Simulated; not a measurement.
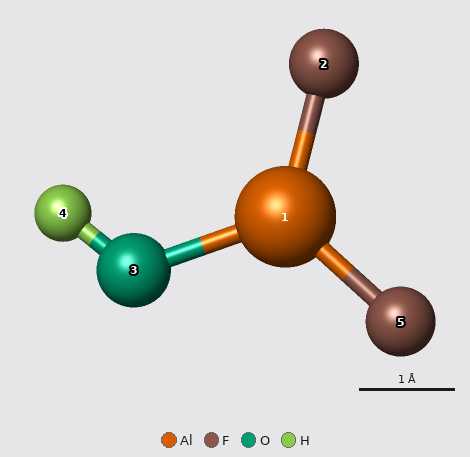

Fig. 1: The structure as given in the input (ball-and-stick view, seen on its broad side; atoms are numbered from 1 in the order of the input). Sticks mark near contacts. Bond lengths as drawn: Al–F 1.66 to 1.67 Å, Al–O 1.70 Å and H–O 0.97 Å.

# AlHOF₂: molecular dynamics (part 1 of 6)

System: AlHOF₂.
Method: RKS PBE-D4/def2-SVP.

It belongs to a series of runs on one base structure; here: dynamics from the start. Figures and captions count atoms from 1; the log counts them from 0 in places.

### Input
```yaml
crystal:
  periodic: [false, false, false]
  atoms:
    - { symbol: Al, position_ang: [-0.045987, -0.083742, -0.067435] }
    - { symbol: F, position_ang: [0.117094, -0.016658, 1.589648] }
    - { symbol: O, position_ang: [1.248234, -0.442543, -1.107682] }
    - { symbol: H, position_ang: [2.140719, -0.622408, -0.773364] }
    - { symbol: F, position_ang: [-1.540659, 0.21345, -0.731067] }
basis:
  gaussian: { orbitals: def2-SVP }
hamiltonian:
  xc: pbe
  dispersion: d4
md:
  timestep: 0.5
  n_steps: 500
  ensemble: nve
  temperature: 300.0
  initial_velocities: maxwell_boltzmann
  seed: 194775
```

Launched with:
```bash
dft run input.yaml --threads 2 --pin off --max-ram 3072MiB --backend cpu --events-out ev --progress --plain --runs-dir out
```

### Log
```
Engine: dft, aarch64-unknown-linux-gnu
Functional definition: PBE
  parameter kappa = 0.804
  parameter beta = 0.06672455060314922
  exchange = pbe_x(kappa = kappa, mu = beta*pi^2/3)
  correlation = pbe_c(beta = beta)
690 factors; their error is unknown
mean field evaluation 1: about -14070.5779 eV, gradient 7.6e1 eV
mean field evaluation 2: about -14019.6739 eV, gradient 1.7e2 eV
mean field evaluation 4: about -14079.8483 eV, gradient 1.5e1 eV
mean field evaluation 8: about -14080.1977 eV, gradient 3.8e-2 eV
mean field -14080.15982504 eV, -517.4363296951 hartree, gradient 2.2e-5 eV, S^2 0.000000; 0 other end points of the search recorded, 0 dependent functions left out
the calculation of the forces begins
reference -14080.15986137 eV, -517.4363310303 hartree; 20, 20 occupied and 45, 45 virtual orbitals, 690 factors
md step     0: t =     0.00 fs  T =   300.0 K  F+E_penalty+E_count = -14080.22802263 eV  E_kin = 0.116334 eV  conserved = -14080.11168863 eV  (24 SCF iters)
these checks for a lower state are left out or cut short: starts, cluster_reference, orbital_swaps, neighbouring_geometries, increment
690 factors; their error is unknown
mean field evaluation 16: about -14080.1957 eV, gradient 6.1e-1 eV
mean field -14080.15861409 eV, -517.4362851934 hartree, gradient 5.2e-5 eV, S^2 0.000000; 0 other end points of the search recorded, 0 dependent functions left out
the calculation of the forces begins
reference -14080.15865040 eV, -517.4362865278 hartree; 20, 20 occupied and 45, 45 virtual orbitals, 690 factors
md step     1: t =     0.50 fs  T =   297.0 K  F+E_penalty+E_count = -14080.22680172 eV  E_kin = 0.115153 eV  conserved = -14080.11164825 eV  (25 SCF iters)
[... from here on the SCF iterations and repeated set-up lines of each step are left out, up to the last step ...]
md step     2: t =     1.00 fs  T =   289.1 K  F+E_penalty+E_count = -14080.22367606 eV  E_kin = 0.112115 eV  conserved = -14080.11156127 eV  (25 SCF iters)
md step     3: t =     1.50 fs  T =   279.7 K  F+E_penalty+E_count = -14080.21994992 eV  E_kin = 0.108476 eV  conserved = -14080.11147345 eV  (25 SCF iters)
md step     4: t =     2.00 fs  T =   272.1 K  F+E_penalty+E_count = -14080.21694375 eV  E_kin = 0.105509 eV  conserved = -14080.11143494 eV  (25 SCF iters)
md step     5: t =     2.50 fs  T =   267.6 K  F+E_penalty+E_count = -14080.21524079 eV  E_kin = 0.103774 eV  conserved = -14080.11146687 eV  (24 SCF iters)
md step     6: t =     3.00 fs  T =   265.2 K  F+E_penalty+E_count = -14080.21436962 eV  E_kin = 0.102823 eV  conserved = -14080.11154662 eV  (24 SCF iters)
md step     7: t =     3.50 fs  T =   261.8 K  F+E_penalty+E_count = -14080.21313900 eV  E_kin = 0.101515 eV  conserved = -14080.11162449 eV  (25 SCF iters)
md step     8: t =     4.00 fs  T =   254.6 K  F+E_penalty+E_count = -14080.21038194 eV  E_kin = 0.098725 eV  conserved = -14080.11165697 eV  (25 SCF iters)
md step     9: t =     4.50 fs  T =   242.4 K  F+E_penalty+E_count = -14080.20561892 eV  E_kin = 0.093989 eV  conserved = -14080.11162990 eV  (25 SCF iters)
md step    10: t =     5.00 fs  T =   226.2 K  F+E_penalty+E_count = -14080.19928580 eV  E_kin = 0.087726 eV  conserved = -14080.11155947 eV  (27 SCF iters)
md step    11: t =     5.50 fs  T =   208.9 K  F+E_penalty+E_count = -14080.19249426 eV  E_kin = 0.081016 eV  conserved = -14080.11147825 eV  (27 SCF iters)
md step    12: t =     6.00 fs  T =   193.7 K  F+E_penalty+E_count = -14080.18652863 eV  E_kin = 0.075110 eV  conserved = -14080.11141873 eV  (27 SCF iters)
md step    13: t =     6.50 fs  T =   182.9 K  F+E_penalty+E_count = -14080.18233298 eV  E_kin = 0.070931 eV  conserved = -14080.11140204 eV  (27 SCF iters)
md step    14: t =     7.00 fs  T =   177.3 K  F+E_penalty+E_count = -14080.18017302 eV  E_kin = 0.068740 eV  conserved = -14080.11143273 eV  (27 SCF iters)
md step    15: t =     7.50 fs  T =   175.5 K  F+E_penalty+E_count = -14080.17956358 eV  E_kin = 0.068066 eV  conserved = -14080.11149801 eV  (27 SCF iters)
md step    16: t =     8.00 fs  T =   175.1 K  F+E_penalty+E_count = -14080.17947598 eV  E_kin = 0.067905 eV  conserved = -14080.11157077 eV  (27 SCF iters)
md step    17: t =     8.50 fs  T =   173.2 K  F+E_penalty+E_count = -14080.17877193 eV  E_kin = 0.067155 eV  conserved = -14080.11161742 eV  (27 SCF iters)
md step    18: t =     9.00 fs  T =   167.9 K  F+E_penalty+E_count = -14080.17673090 eV  E_kin = 0.065119 eV  conserved = -14080.11161158 eV  (24 SCF iters)
md step    19: t =     9.50 fs  T =   159.6 K  F+E_penalty+E_count = -14080.17345332 eV  E_kin = 0.061904 eV  conserved = -14080.11154974 eV  (27 SCF iters)
md step    20: t =    10.00 fs  T =   150.7 K  F+E_penalty+E_count = -14080.16990092 eV  E_kin = 0.058441 eV  conserved = -14080.11145955 eV  (28 SCF iters)
md step    21: t =    10.50 fs  T =   144.6 K  F+E_penalty+E_count = -14080.16746137 eV  E_kin = 0.056072 eV  conserved = -14080.11138954 eV  (28 SCF iters)
md step    22: t =    11.00 fs  T =   144.0 K  F+E_penalty+E_count = -14080.16720565 eV  E_kin = 0.055825 eV  conserved = -14080.11138080 eV  (28 SCF iters)
md step    23: t =    11.50 fs  T =   149.1 K  F+E_penalty+E_count = -14080.16926653 eV  E_kin = 0.057827 eV  conserved = -14080.11143927 eV  (28 SCF iters)
md step    24: t =    12.00 fs  T =   157.9 K  F+E_penalty+E_count = -14080.17274725 eV  E_kin = 0.061216 eV  conserved = -14080.11153165 eV  (29 SCF iters)
md step    25: t =    12.50 fs  T =   166.6 K  F+E_penalty+E_count = -14080.17622113 eV  E_kin = 0.064613 eV  conserved = -14080.11160854 eV  (29 SCF iters)
md step    26: t =    13.00 fs  T =   172.4 K  F+E_penalty+E_count = -14080.17848293 eV  E_kin = 0.066848 eV  conserved = -14080.11163486 eV  (29 SCF iters)
md step    27: t =    13.50 fs  T =   174.0 K  F+E_penalty+E_count = -14080.17909610 eV  E_kin = 0.067490 eV  conserved = -14080.11160566 eV  (29 SCF iters)
md step    28: t =    14.00 fs  T =   172.6 K  F+E_penalty+E_count = -14080.17848598 eV  E_kin = 0.066944 eV  conserved = -14080.11154200 eV  (29 SCF iters)
md step    29: t =    14.50 fs  T =   170.6 K  F+E_penalty+E_count = -14080.17762583 eV  E_kin = 0.066150 eV  conserved = -14080.11147621 eV  (29 SCF iters)
md step    30: t =    15.00 fs  T =   170.5 K  F+E_penalty+E_count = -14080.17753496 eV  E_kin = 0.066098 eV  conserved = -14080.11143740 eV  (29 SCF iters)
md step    31: t =    15.50 fs  T =   173.7 K  F+E_penalty+E_count = -14080.17881785 eV  E_kin = 0.067376 eV  conserved = -14080.11144214 eV  (28 SCF iters)
md step    32: t =    16.00 fs  T =   180.3 K  F+E_penalty+E_count = -14080.18139826 eV  E_kin = 0.069908 eV  conserved = -14080.11149047 eV  (28 SCF iters)
md step    33: t =    16.50 fs  T =   188.1 K  F+E_penalty+E_count = -14080.18451931 eV  E_kin = 0.072954 eV  conserved = -14080.11156567 eV  (28 SCF iters)
md step    34: t =    17.00 fs  T =   194.4 K  F+E_penalty+E_count = -14080.18701206 eV  E_kin = 0.075374 eV  conserved = -14080.11163816 eV  (29 SCF iters)
md step    35: t =    17.50 fs  T =   196.2 K  F+E_penalty+E_count = -14080.18776491 eV  E_kin = 0.076090 eV  conserved = -14080.11167471 eV  (25 SCF iters)
md step    36: t =    18.00 fs  T =   192.3 K  F+E_penalty+E_count = -14080.18623868 eV  E_kin = 0.074585 eV  conserved = -14080.11165350 eV  (29 SCF iters)
md step    37: t =    18.50 fs  T =   183.6 K  F+E_penalty+E_count = -14080.18279155 eV  E_kin = 0.071212 eV  conserved = -14080.11157944 eV  (27 SCF iters)
md step    38: t =    19.00 fs  T =   173.0 K  F+E_penalty+E_count = -14080.17858543 eV  E_kin = 0.067097 eV  conserved = -14080.11148852 eV  (27 SCF iters)
md step    39: t =    19.50 fs  T =   164.0 K  F+E_penalty+E_count = -14080.17502431 eV  E_kin = 0.063593 eV  conserved = -14080.11143129 eV  (25 SCF iters)
md step    40: t =    20.00 fs  T =   158.7 K  F+E_penalty+E_count = -14080.17298570 eV  E_kin = 0.061545 eV  conserved = -14080.11144114 eV  (26 SCF iters)
md step    41: t =    20.50 fs  T =   156.8 K  F+E_penalty+E_count = -14080.17231915 eV  E_kin = 0.060808 eV  conserved = -14080.11151073 eV  (27 SCF iters)
md step    42: t =    21.00 fs  T =   155.7 K  F+E_penalty+E_count = -14080.17195812 eV  E_kin = 0.060361 eV  conserved = -14080.11159701 eV  (27 SCF iters)
md step    43: t =    21.50 fs  T =   151.9 K  F+E_penalty+E_count = -14080.17057010 eV  E_kin = 0.058919 eV  conserved = -14080.11165067 eV  (27 SCF iters)
md step    44: t =    22.00 fs  T =   143.6 K  F+E_penalty+E_count = -14080.16731138 eV  E_kin = 0.055666 eV  conserved = -14080.11164516 eV  (27 SCF iters)
md step    45: t =    22.50 fs  T =   130.6 K  F+E_penalty+E_count = -14080.16224652 eV  E_kin = 0.050660 eV  conserved = -14080.11158645 eV  (27 SCF iters)
md step    46: t =    23.00 fs  T =   115.4 K  F+E_penalty+E_count = -14080.15627238 eV  E_kin = 0.044769 eV  conserved = -14080.11150342 eV  (27 SCF iters)
md step    47: t =    23.50 fs  T =   101.2 K  F+E_penalty+E_count = -14080.15067699 eV  E_kin = 0.039246 eV  conserved = -14080.11143128 eV  (27 SCF iters)
md step    48: t =    24.00 fs  T =    90.7 K  F+E_penalty+E_count = -14080.14658805 eV  E_kin = 0.035191 eV  conserved = -14080.11139746 eV  (27 SCF iters)
md step    49: t =    24.50 fs  T =    85.4 K  F+E_penalty+E_count = -14080.14453600 eV  E_kin = 0.033122 eV  conserved = -14080.11141365 eV  (26 SCF iters)
md step    50: t =    25.00 fs  T =    84.6 K  F+E_penalty+E_count = -14080.14426684 eV  E_kin = 0.032794 eV  conserved = -14080.11147289 eV  (26 SCF iters)
md step    51: t =    25.50 fs  T =    85.9 K  F+E_penalty+E_count = -14080.14485494 eV  E_kin = 0.033304 eV  conserved = -14080.11155094 eV  (26 SCF iters)
md step    52: t =    26.00 fs  T =    86.3 K  F+E_penalty+E_count = -14080.14509137 eV  E_kin = 0.033479 eV  conserved = -14080.11161267 eV  (24 SCF iters)
md step    53: t =    26.50 fs  T =    83.6 K  F+E_penalty+E_count = -14080.14403650 eV  E_kin = 0.032411 eV  conserved = -14080.11162525 eV  (24 SCF iters)
md step    54: t =    27.00 fs  T =    77.2 K  F+E_penalty+E_count = -14080.14152314 eV  E_kin = 0.029947 eV  conserved = -14080.11157605 eV  (25 SCF iters)
md step    55: t =    27.50 fs  T =    69.2 K  F+E_penalty+E_count = -14080.13833430 eV  E_kin = 0.026848 eV  conserved = -14080.11148599 eV  (25 SCF iters)
md step    56: t =    28.00 fs  T =    63.1 K  F+E_penalty+E_count = -14080.13586549 eV  E_kin = 0.024461 eV  conserved = -14080.11140455 eV  (24 SCF iters)
md step    57: t =    28.50 fs  T =    61.8 K  F+E_penalty+E_count = -14080.13536478 eV  E_kin = 0.023983 eV  conserved = -14080.11138164 eV  (24 SCF iters)
md step    58: t =    29.00 fs  T =    66.4 K  F+E_penalty+E_count = -14080.13717960 eV  E_kin = 0.025746 eV  conserved = -14080.11143327 eV  (25 SCF iters)
md step    59: t =    29.50 fs  T =    74.8 K  F+E_penalty+E_count = -14080.14051713 eV  E_kin = 0.028988 eV  conserved = -14080.11152956 eV  (25 SCF iters)
md step    60: t =    30.00 fs  T =    83.2 K  F+E_penalty+E_count = -14080.14389310 eV  E_kin = 0.032277 eV  conserved = -14080.11161618 eV  (25 SCF iters)
md step    61: t =    30.50 fs  T =    88.5 K  F+E_penalty+E_count = -14080.14595560 eV  E_kin = 0.034306 eV  conserved = -14080.11164995 eV  (25 SCF iters)
md step    62: t =    31.00 fs  T =    89.1 K  F+E_penalty+E_count = -14080.14615385 eV  E_kin = 0.034533 eV  conserved = -14080.11162091 eV  (25 SCF iters)
md step    63: t =    31.50 fs  T =    86.0 K  F+E_penalty+E_count = -14080.14490908 eV  E_kin = 0.033359 eV  conserved = -14080.11155049 eV  (25 SCF iters)
md step    64: t =    32.00 fs  T =    82.1 K  F+E_penalty+E_count = -14080.14329726 eV  E_kin = 0.031822 eV  conserved = -14080.11147509 eV  (25 SCF iters)
md step    65: t =    32.50 fs  T =    80.1 K  F+E_penalty+E_count = -14080.14248597 eV  E_kin = 0.031057 eV  conserved = -14080.11142857 eV  (25 SCF iters)
md step    66: t =    33.00 fs  T =    81.9 K  F+E_penalty+E_count = -14080.14319948 eV  E_kin = 0.031769 eV  conserved = -14080.11143060 eV  (22 SCF iters)
md step    67: t =    33.50 fs  T =    87.5 K  F+E_penalty+E_count = -14080.14540415 eV  E_kin = 0.033923 eV  conserved = -14080.11148151 eV  (25 SCF iters)
md step    68: t =    34.00 fs  T =    94.7 K  F+E_penalty+E_count = -14080.14830362 eV  E_kin = 0.036742 eV  conserved = -14080.11156208 eV  (24 SCF iters)
md step    69: t =    34.50 fs  T =   100.6 K  F+E_penalty+E_count = -14080.15064736 eV  E_kin = 0.039009 eV  conserved = -14080.11163827 eV  (26 SCF iters)
md step    70: t =    35.00 fs  T =   102.1 K  F+E_penalty+E_count = -14080.15126923 eV  E_kin = 0.039596 eV  conserved = -14080.11167279 eV  (26 SCF iters)
md step    71: t =    35.50 fs  T =    98.1 K  F+E_penalty+E_count = -14080.14966536 eV  E_kin = 0.038023 eV  conserved = -14080.11164285 eV  (26 SCF iters)
md step    72: t =    36.00 fs  T =    89.7 K  F+E_penalty+E_count = -14080.14633094 eV  E_kin = 0.034773 eV  conserved = -14080.11155759 eV  (26 SCF iters)
md step    73: t =    36.50 fs  T =    80.3 K  F+E_penalty+E_count = -14080.14259991 eV  E_kin = 0.031139 eV  conserved = -14080.11146075 eV  (26 SCF iters)
md step    74: t =    37.00 fs  T =    73.6 K  F+E_penalty+E_count = -14080.13996628 eV  E_kin = 0.028558 eV  conserved = -14080.11140841 eV  (25 SCF iters)
md step    75: t =    37.50 fs  T =    71.7 K  F+E_penalty+E_count = -14080.13923390 eV  E_kin = 0.027802 eV  conserved = -14080.11143180 eV  (28 SCF iters)
md step    76: t =    38.00 fs  T =    73.6 K  F+E_penalty+E_count = -14080.14004699 eV  E_kin = 0.028532 eV  conserved = -14080.11151462 eV  (26 SCF iters)
md step    77: t =    38.50 fs  T =    76.2 K  F+E_penalty+E_count = -14080.14113505 eV  E_kin = 0.029530 eV  conserved = -14080.11160505 eV  (27 SCF iters)
md step    78: t =    39.00 fs  T =    75.9 K  F+E_penalty+E_count = -14080.14109542 eV  E_kin = 0.029444 eV  conserved = -14080.11165169 eV  (28 SCF iters)
md step    79: t =    39.50 fs  T =    71.0 K  F+E_penalty+E_count = -14080.13918319 eV  E_kin = 0.027550 eV  conserved = -14080.11163311 eV  (28 SCF iters)
md step    80: t =    40.00 fs  T =    62.1 K  F+E_penalty+E_count = -14080.13565711 eV  E_kin = 0.024094 eV  conserved = -14080.11156314 eV  (27 SCF iters)
md step    81: t =    40.50 fs  T =    51.9 K  F+E_penalty+E_count = -14080.13158392 eV  E_kin = 0.020107 eV  conserved = -14080.11147668 eV  (27 SCF iters)
md step    82: t =    41.00 fs  T =    43.6 K  F+E_penalty+E_count = -14080.12830374 eV  E_kin = 0.016893 eV  conserved = -14080.11141067 eV  (28 SCF iters)
md step    83: t =    41.50 fs  T =    39.9 K  F+E_penalty+E_count = -14080.12684847 eV  E_kin = 0.015458 eV  conserved = -14080.11139025 eV  (22 SCF iters)
md step    84: t =    42.00 fs  T =    41.6 K  F+E_penalty+E_count = -14080.12753973 eV  E_kin = 0.016118 eV  conserved = -14080.11142185 eV  (21 SCF iters)
md step    85: t =    42.50 fs  T =    47.4 K  F+E_penalty+E_count = -14080.12988439 eV  E_kin = 0.018392 eV  conserved = -14080.11149192 eV  (28 SCF iters)
md step    86: t =    43.00 fs  T =    54.7 K  F+E_penalty+E_count = -14080.13279179 eV  E_kin = 0.021222 eV  conserved = -14080.11157029 eV  (27 SCF iters)
md step    87: t =    43.50 fs  T =    60.4 K  F+E_penalty+E_count = -14080.13505317 eV  E_kin = 0.023434 eV  conserved = -14080.11161950 eV  (27 SCF iters)
md step    88: t =    44.00 fs  T =    62.7 K  F+E_penalty+E_count = -14080.13592604 eV  E_kin = 0.024315 eV  conserved = -14080.11161086 eV  (27 SCF iters)
md step    89: t =    44.50 fs  T =    62.0 K  F+E_penalty+E_count = -14080.13556808 eV  E_kin = 0.024025 eV  conserved = -14080.11154265 eV  (27 SCF iters)
md step    90: t =    45.00 fs  T =    60.9 K  F+E_penalty+E_count = -14080.13504621 eV  E_kin = 0.023598 eV  conserved = -14080.11144835 eV  (28 SCF iters)
md step    91: t =    45.50 fs  T =    63.0 K  F+E_penalty+E_count = -14080.13581189 eV  E_kin = 0.024429 eV  conserved = -14080.11138246 eV  (27 SCF iters)
md step    92: t =    46.00 fs  T =    70.9 K  F+E_penalty+E_count = -14080.13887140 eV  E_kin = 0.027485 eV  conserved = -14080.11138656 eV  (27 SCF iters)
md step    93: t =    46.50 fs  T =    84.3 K  F+E_penalty+E_count = -14080.14416067 eV  E_kin = 0.032701 eV  conserved = -14080.11145984 eV  (24 SCF iters)
md step    94: t =    47.00 fs  T =   100.6 K  F+E_penalty+E_count = -14080.15055703 eV  E_kin = 0.038997 eV  conserved = -14080.11155984 eV  (28 SCF iters)
md step    95: t =    47.50 fs  T =   115.7 K  F+E_penalty+E_count = -14080.15651780 eV  E_kin = 0.044885 eV  conserved = -14080.11163254 eV  (28 SCF iters)
md step    96: t =    48.00 fs  T =   127.0 K  F+E_penalty+E_count = -14080.16090375 eV  E_kin = 0.049258 eV  conserved = -14080.11164560 eV  (28 SCF iters)
md step    97: t =    48.50 fs  T =   133.8 K  F+E_penalty+E_count = -14080.16348706 eV  E_kin = 0.051886 eV  conserved = -14080.11160142 eV  (28 SCF iters)
md step    98: t =    49.00 fs  T =   137.7 K  F+E_penalty+E_count = -14080.16493204 eV  E_kin = 0.053404 eV  conserved = -14080.11152840 eV  (28 SCF iters)
md step    99: t =    49.50 fs  T =   141.6 K  F+E_penalty+E_count = -14080.16636637 eV  E_kin = 0.054904 eV  conserved = -14080.11146276 eV  (27 SCF iters)
md step   100: t =    50.00 fs  T =   148.0 K  F+E_penalty+E_count = -14080.16881481 eV  E_kin = 0.057381 eV  conserved = -14080.11143337 eV  (27 SCF iters)
md step   101: t =    50.50 fs  T =   158.0 K  F+E_penalty+E_count = -14080.17273948 eV  E_kin = 0.061286 eV  conserved = -14080.11145299 eV  (27 SCF iters)
md step   102: t =    51.00 fs  T =   171.0 K  F+E_penalty+E_count = -14080.17783292 eV  E_kin = 0.066317 eV  conserved = -14080.11151564 eV  (27 SCF iters)
md step   103: t =    51.50 fs  T =   184.4 K  F+E_penalty+E_count = -14080.18311403 eV  E_kin = 0.071516 eV  conserved = -14080.11159799 eV  (28 SCF iters)
md step   104: t =    52.00 fs  T =   195.0 K  F+E_penalty+E_count = -14080.18730095 eV  E_kin = 0.075635 eV  conserved = -14080.11166568 eV  (28 SCF iters)
md step   105: t =    52.50 fs  T =   200.3 K  F+E_penalty+E_count = -14080.18935288 eV  E_kin = 0.077667 eV  conserved = -14080.11168572 eV  (28 SCF iters)
md step   106: t =    53.00 fs  T =   199.4 K  F+E_penalty+E_count = -14080.18897825 eV  E_kin = 0.077335 eV  conserved = -14080.11164350 eV  (28 SCF iters)
md step   107: t =    53.50 fs  T =   194.2 K  F+E_penalty+E_count = -14080.18684671 eV  E_kin = 0.075291 eV  conserved = -14080.11155608 eV  (27 SCF iters)
md step   108: t =    54.00 fs  T =   187.8 K  F+E_penalty+E_count = -14080.18431229 eV  E_kin = 0.072843 eV  conserved = -14080.11146920 eV  (29 SCF iters)
md step   109: t =    54.50 fs  T =   183.8 K  F+E_penalty+E_count = -14080.18270984 eV  E_kin = 0.071278 eV  conserved = -14080.11143232 eV  (28 SCF iters)
md step   110: t =    55.00 fs  T =   183.5 K  F+E_penalty+E_count = -14080.18260662 eV  E_kin = 0.071141 eV  conserved = -14080.11146580 eV  (28 SCF iters)
md step   111: t =    55.50 fs  T =   185.5 K  F+E_penalty+E_count = -14080.18349542 eV  E_kin = 0.071949 eV  conserved = -14080.11154654 eV  (25 SCF iters)
md step   112: t =    56.00 fs  T =   187.0 K  F+E_penalty+E_count = -14080.18414009 eV  E_kin = 0.072515 eV  conserved = -14080.11162482 eV  (29 SCF iters)
md step   113: t =    56.50 fs  T =   184.8 K  F+E_penalty+E_count = -14080.18332742 eV  E_kin = 0.071670 eV  conserved = -14080.11165722 eV  (29 SCF iters)
md step   114: t =    57.00 fs  T =   177.7 K  F+E_penalty+E_count = -14080.18053673 eV  E_kin = 0.068907 eV  conserved = -14080.11162963 eV  (28 SCF iters)
md step   115: t =    57.50 fs  T =   166.6 K  F+E_penalty+E_count = -14080.17617308 eV  E_kin = 0.064615 eV  conserved = -14080.11155830 eV  (28 SCF iters)
md step   116: t =    58.00 fs  T =   154.4 K  F+E_penalty+E_count = -14080.17133099 eV  E_kin = 0.059855 eV  conserved = -14080.11147593 eV  (28 SCF iters)
md step   117: t =    58.50 fs  T =   144.1 K  F+E_penalty+E_count = -14080.16729092 eV  E_kin = 0.055876 eV  conserved = -14080.11141525 eV  (28 SCF iters)
md step   118: t =    59.00 fs  T =   138.2 K  F+E_penalty+E_count = -14080.16500303 eV  E_kin = 0.053605 eV  conserved = -14080.11139765 eV  (21 SCF iters)
md step   119: t =    59.50 fs  T =   137.5 K  F+E_penalty+E_count = -14080.16474455 eV  E_kin = 0.053317 eV  conserved = -14080.11142785 eV  (26 SCF iters)
md step   120: t =    60.00 fs  T =   140.7 K  F+E_penalty+E_count = -14080.16604390 eV  E_kin = 0.054551 eV  conserved = -14080.11149296 eV  (26 SCF iters)
md step   121: t =    60.50 fs  T =   145.2 K  F+E_penalty+E_count = -14080.16788775 eV  E_kin = 0.056322 eV  conserved = -14080.11156561 eV  (26 SCF iters)
md step   122: t =    61.00 fs  T =   148.4 K  F+E_penalty+E_count = -14080.16915712 eV  E_kin = 0.057545 eV  conserved = -14080.11161200 eV  (26 SCF iters)
```

Cost: the PBE-D4/def2-SVP dynamics run behind this (5 atoms in its input) needed 4.3 min on 2 threads of Arm Neoverse V2, with a peak memory of 0.11 GiB. The host was shared with other jobs. The program was a development build.
